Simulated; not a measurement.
F₃GeH₂NSi

The calculation's input:

```
crystal:
  periodic: [false, false, false]
  atoms:
    - {symbol: F, position_ang: [0.479094, 2.251103, 0.814130]}
    - {symbol: F, position_ang: [2.073235, 0.288700, 0.522366]}
    - {symbol: F, position_ang: [-0.341290, -0.142092, 1.327082]}
    - {symbol: Ge, position_ang: [-1.457389, -0.590495, -1.770349]}
    - {symbol: N, position_ang: [-0.016539, 0.505150, -1.250120]}
    - {symbol: Si, position_ang: [0.551675, 0.729883, 0.341923]}
    - {symbol: H, position_ang: [0.464177, 1.007425, -1.990991]}
    - {symbol: H, position_ang: [-1.253998, -0.193950, -3.324931]}
basis:
  gaussian: {orbitals: def2-SVPD}
hamiltonian: {xc: pbe0}
output: {forces: true, orbitals: {seedname: orbitals}}
```

Launched as:

```sh
dft run input.yaml --threads 2 --pin off --max-ram 4350MiB --events-out events.jsonl --progress --plain --runs-dir runs
```

Geometry: B3LYP/6-31G*.

The calculation used an electronic-structure code, isolated molecule in a Gaussian basis; Kohn-Sham density functional theory, functional PBE0.

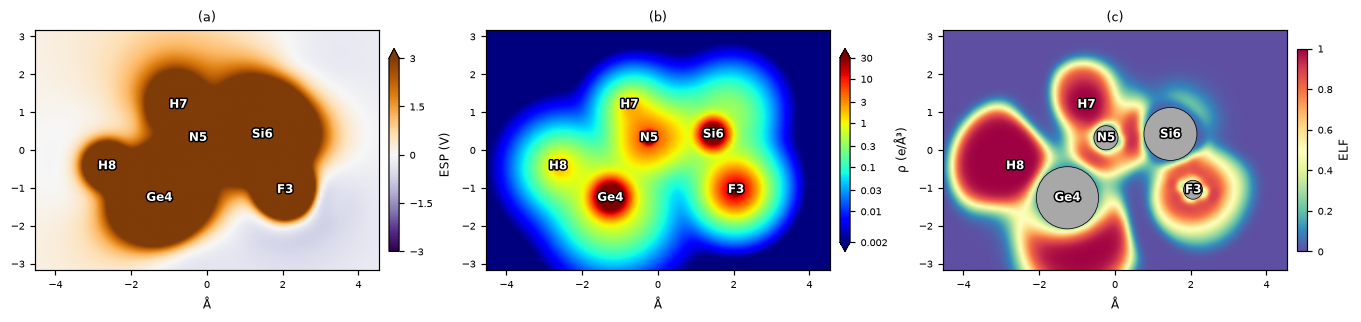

Figure 1. (a) molecular electrostatic potential; (b) total electron density; (c) electron localisation function on the plane of atoms Si6, N5 and H7. Grey discs cover the atomic cores in the ELF map.

Describe what can be read from this map.

Answer.
- The plane passes through F, Ge, N, Si and H nuclei.
- Si–F (1.59 Å): ρ at the midpoint is about 1.1 e/Å³; the ELF peaks at about 0.85 in the valence shell of F, 0.6 Å from its nucleus, and is about 0.45 at the midpoint.
- Si–N (1.71 Å): ρ is about 1.2 e/Å³ halfway; the ELF peaks at about 0.90 between the atoms; a shared but strongly polarised pair.
- Ge–N (1.88 Å): the density is about 0.83 e/Å³ at the midpoint; the ELF peaks at about 0.90 in the valence shell of N, 0.6 Å from its nucleus, and is about 0.40 at the midpoint.
- N–H (1.02 Å): ρ is about 2.8 e/Å³ halfway; the ELF climbs to about 1 towards the hydrogen, as it does in any bond to H (a covalent bond by its length).
- Ge–H (1.62 Å): ρ at the midpoint is about 0.89 e/Å³; the ELF climbs to about 1 towards the hydrogen.
- The ELF also peaks beside F3, away from the bonds: lone-pair regions.
- In this plane, outside the dense part of the molecule, the potential is most negative (−0.7 V) near F3.

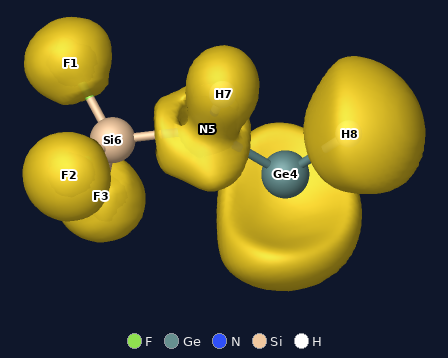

Figure 2. Isosurface of the electron localisation function at 0.75 (yellow), seen at an oblique angle. Only the valence region is drawn (cores and ρ < 0.01 e/Å³ removed).

What do the ELF domains correspond to?

Answer. At this value the surface marks out one region around a hydrogen nucleus, one lobe on Ge, pointing away from the bonds (lone pairs), three regions wrapped around F (the valence shell of each) and one joined region spread over several atoms (H, N), in which their bonds and any lone pairs are merged.

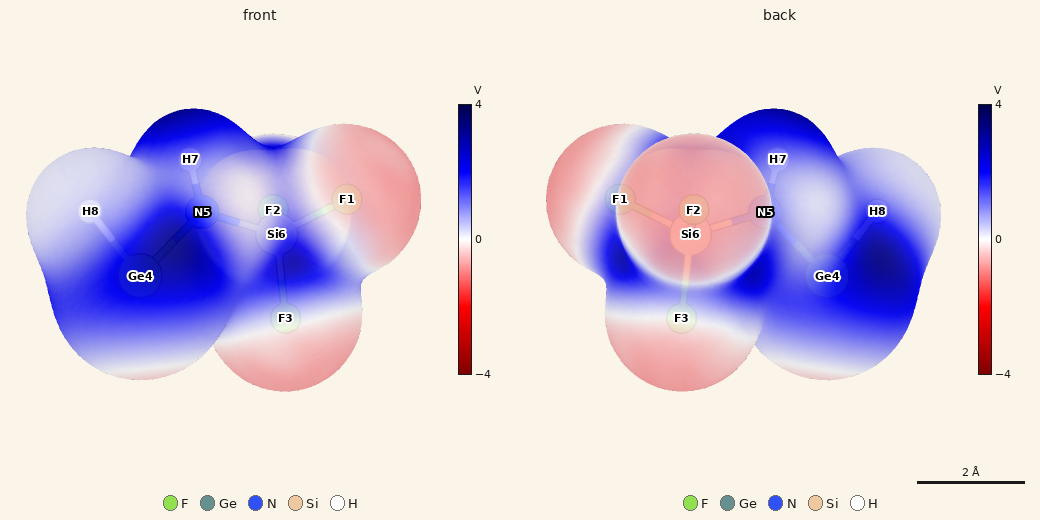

Figure 3. The molecular electrostatic potential painted on the density surface at 0.004 e/bohr³, seen from the front and from behind; the colour scale runs from red (negative) to blue (positive).

Describe the electrostatic potential map.

Answer. The most negative region (about −0.7 V) lies over F1, F2 and F3, the most positive (about +3.3 V) over Ge4 and Si6.

How polar is the molecule by this calculation?

Answer. Its dipole moment is 2.44 D.

The run behind this (8 atoms in its input) took 4.5 s on 2 threads of Intel Xeon 6975P-C (Granite Rapids). The host was shared, so the time is rough. The program was a development build.
